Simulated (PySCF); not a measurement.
C6H7ClOSi (SMILES C#CC(=O)/C(Cl)=C/[SiH2]C)

Input file:

```
{"job": {"kind": "uv", "xc": "CAM-B3LYP", "basis": "def2-SVPD", "nstates": 8, "ntriplets": 3}, "charge": 0, "multiplicity": 1}
C     -3.757085     2.007433    -0.203793
C     -3.056845     1.031749    -0.180810
C     -2.271951    -0.171772    -0.157967
O     -2.741582    -1.268225    -0.369336
C     -0.830393     0.024368     0.149279
Cl    -0.310675     1.660961     0.361898
C      0.021758    -0.994042     0.261507
Si     1.867217    -0.833331     0.637509
C      2.725908    -0.164313    -0.917758
H     -4.348545     2.875829    -0.220085
H     -0.415043    -1.972470     0.108539
H      2.344513    -2.179824     0.970858
H      2.051534     0.070404     1.775696
H      2.537099    -0.799666    -1.778972
H      2.375639     0.834676    -1.161407
H      3.800852    -0.112834    -0.773235
```

Launched as:

```sh
OMP_NUM_THREADS=1 python probes_run.py task.json out
```

Geometry: GFN2-xTB.

Theory: CAM-B3LYP/def2-SVPD, SCF density, gas phase in PySCF 2.14.0.

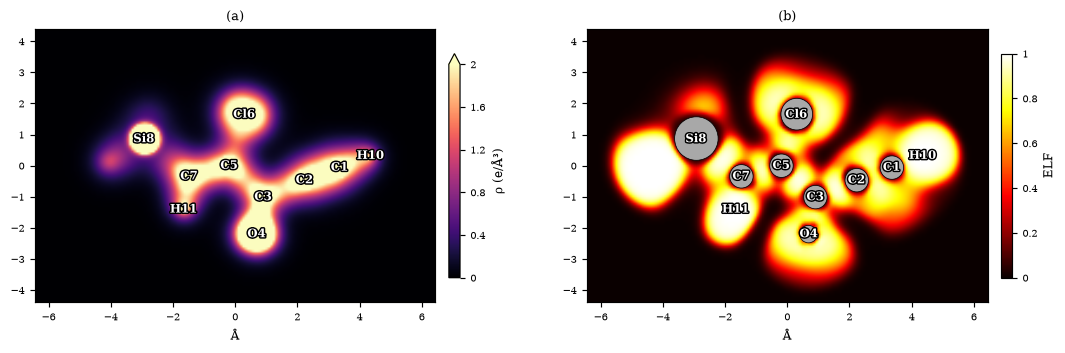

Figure 1. (a) electron density; (b) electron localisation function on the plane of atoms C3, C5 and Cl6. Grey discs cover the atomic cores in the ELF map.

> What does the map show?

- The section cuts through C, O, Cl, Si and H sites.
- C–C (1.20 Å): the density is about 2.7 e/Å³ at the midpoint; the ELF peaks at about 0.85 between the atoms: a multiple bond.
- C–O (1.21 Å): ρ at the midpoint is about 3.3 e/Å³; the ELF peaks at about 0.85 between the atoms; a multiple bond.
- C–Cl (1.73 Å): ρ is about 1.5 e/Å³ halfway; the ELF peaks at about 0.90 between the atoms, as expected for localised, covalent bonding.
- C–Si (1.89 Å): the density is about 0.94 e/Å³ at the midpoint; the ELF peaks at about 1 between the atoms, as expected for a covalent bond.
- C–H (1.05 Å): the density is about 2.1 e/Å³ at the midpoint; the ELF climbs to about 1 towards the hydrogen, as it does in any bond to H; an ordinary covalent bond to hydrogen.
- The ELF also peaks beside O4 and Cl6, away from the bonds: lone-pair regions.

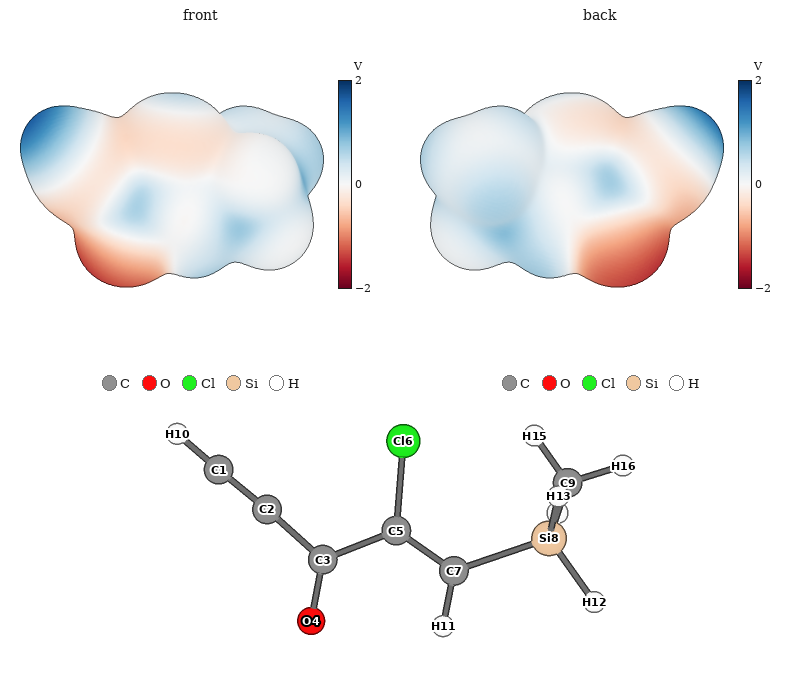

Figure 2. The molecular electrostatic potential painted on the density surface at 0.001 e/bohr³, seen from the front and from behind; red is negative and blue positive. The bare structure is drawn below in the same view.

> Describe the electrostatic potential map.

The most negative region (about −1.4 V) lies over O4, the most positive (about +1.5 V) over H10. Cl6 shows a σ-hole: about +0.5 V at the tip opposite its bond, against about −0.3 V on its flanks. O4 is a likely acceptor of a hydrogen bond.

> How polar is the molecule by this calculation?

Its dipole moment is 2.14 D.

Time and hardware: the TDDFT CAM-B3LYP/def2-SVPD run behind this (16 atoms in its input) took 2.5 min on one thread of Arm Neoverse N1, with a peak memory of 1.2 GiB. The host was shared, so the time is rough.
